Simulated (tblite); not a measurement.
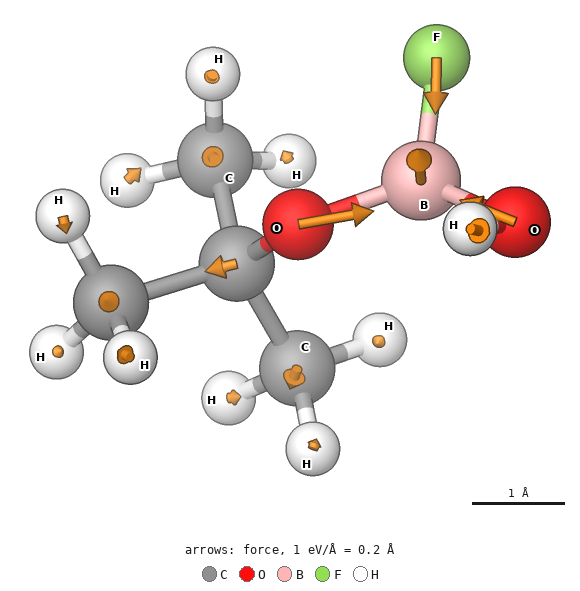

Starting geometry of C4H10BFO2 with the computed forces as orange arrows. Style: ball-and-stick. Shown at a tilt.

Level of theory: GFN2-xTB geometry optimisation, gas phase in tblite 0.8.0. 

### What follows when this structure is relaxed?

It isn't relaxed: the largest force vector, on an O atom, is 4.27 eV/Å. The final displacements follow the starting forces only in part (cosine between the two patterns 0.35). The F atom moves most after the best rigid fit: 1.47 Å. By element the largest moves are F 1.47 Å, O 0.72 Å, H 0.62 Å, B 0.16 Å, C 0.16 Å. Among the contacts that change: B–O 1.482 → 1.345 Å, B–O 1.447 → 1.337 Å, B–F 1.451 → 1.343 Å, H–O 1.013 → 0.956 Å. Bond angles that change, for instance: C–O–B 114.9° → 127.9°, B–O–H 104.7° → 114.5°, C–C–H 104.6° → 109.9°. Among other motions, groups turn about C–C by about 25°. The energy falls by 1.973 eV in 113 geometry steps. Cost: 1.5 s on 1 thread of Intel(R) Xeon(R) Processor @ 2.70GHz (shared host).
